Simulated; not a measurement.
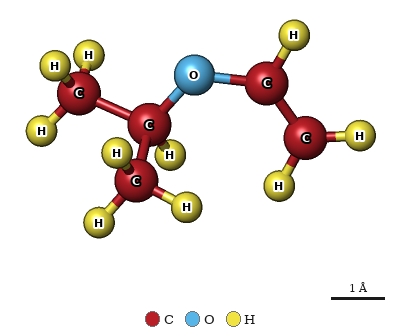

C5H10O (coarse preliminary run), before the relaxation. The picture is a ball-and-stick view, seen at a tilt.

The start comes from a force field.

Method: RKS PBE-D4/def2-SVP.

The input:
```yaml
crystal:
  periodic: [false, false, false]
  atoms:
    - {symbol: C, position_ang: [0.517500, -1.600500, 1.825400]}
    - {symbol: C, position_ang: [1.101600, -0.424500, 1.499900]}
    - {symbol: O, position_ang: [0.896700, 0.411400, 0.420500]}
    - {symbol: C, position_ang: [0.023000, 0.099600, -0.562500]}
    - {symbol: C, position_ang: [0.391100, 0.766300, -1.868300]}
    - {symbol: C, position_ang: [-1.420500, 0.624200, -0.132300]}
    - {symbol: H, position_ang: [-0.298900, -1.976300, 1.216800]}
    - {symbol: H, position_ang: [0.780800, -2.078800, 2.708100]}
    - {symbol: H, position_ang: [1.898500, -0.006000, 2.172700]}
    - {symbol: H, position_ang: [-0.080900, -0.988100, -0.729300]}
    - {symbol: H, position_ang: [1.370200, 0.417100, -2.130300]}
    - {symbol: H, position_ang: [-0.294700, 0.583800, -2.648900]}
    - {symbol: H, position_ang: [0.424600, 1.884000, -1.729400]}
    - {symbol: H, position_ang: [-2.197900, 0.437000, -0.887500]}
    - {symbol: H, position_ang: [-1.756800, 0.110000, 0.796100]}
    - {symbol: H, position_ang: [-1.377100, 1.718300, 0.093300]}
basis:
  gaussian: {orbitals: def2-SVP}
hamiltonian: {xc: pbe, dispersion: d4}
relax: {f_tol: 0.03, max_steps: 200}
```

Launched with:
```bash
dft run in.yaml --threads 2 --pin off --events-out ev --progress --plain --max-ram 22528MiB --backend cpu
```

### What does the optimiser find from here?

H14 moves most after the best rigid fit: 0.12 Å. Largest moves by element: H 0.12 Å, C 0.11 Å, O 0.08 Å. Among the contacts that change: O3–C4 1.352 → 1.442 Å, C4–C6 1.595 → 1.528 Å, C1–H8 1.038 → 1.098 Å, C5–H12 1.055 → 1.108 Å. Bond angles that change, for instance: O3–C4–C5 111.7° → 106.1°, O3–C4–H10 113.4° → 108.2°, C5–C4–C6 108.0° → 112.9°. After 6 accepted moves (7 points after the start) the energy has fallen by 10.2 kcal/mol. The largest force component goes from 4.1 to 0.0079 eV/Å. The line search rejected the trial step at point 3 of the run, counted from 0. The run took roughly 30 core-seconds on a shared host.

Step by step:

```csv
step,"E − E(0), kcal/mol","largest force component, eV/Å",note
0,0.00,4.0913,
1,-8.24,1.7955,
2,-9.72,0.4274,
3,-8.36,0.7229,rejected
4,-10.15,0.0949,
5,-10.17,0.1583,
6,-10.18,0.0316,
7,-10.18,0.0079,
```

The structure at the end:

```xyz
16

C     0.4376   -1.5285    1.8008
C     1.1129   -0.4027    1.4840
O     0.9726    0.4154    0.4148
C    -0.0357    0.1119   -0.5705
C     0.4075    0.8004   -1.8549
C    -1.4095    0.5763   -0.0891
H    -0.3823   -1.9427    1.1980
H     0.7209   -2.0715    2.7124
H     1.9225   -0.0247    2.1318
H    -0.0452   -0.9916   -0.7309
H     1.4056    0.4383   -2.1694
H    -0.3136    0.6008   -2.6720
H     0.4688    1.8972   -1.7027
H    -2.1886    0.3238   -0.8361
H    -1.6854    0.0994    0.8711
H    -1.4108    1.6756    0.0569
```

The end point in the same view:

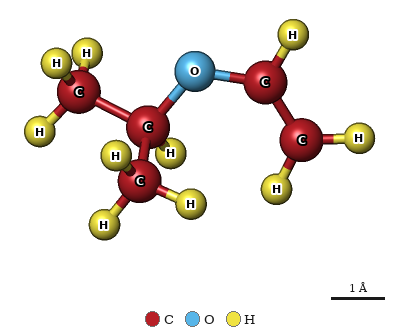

Hardware used: 2 threads of AMD EPYC 7R13. The machine was shared with other jobs. The program was a development build.
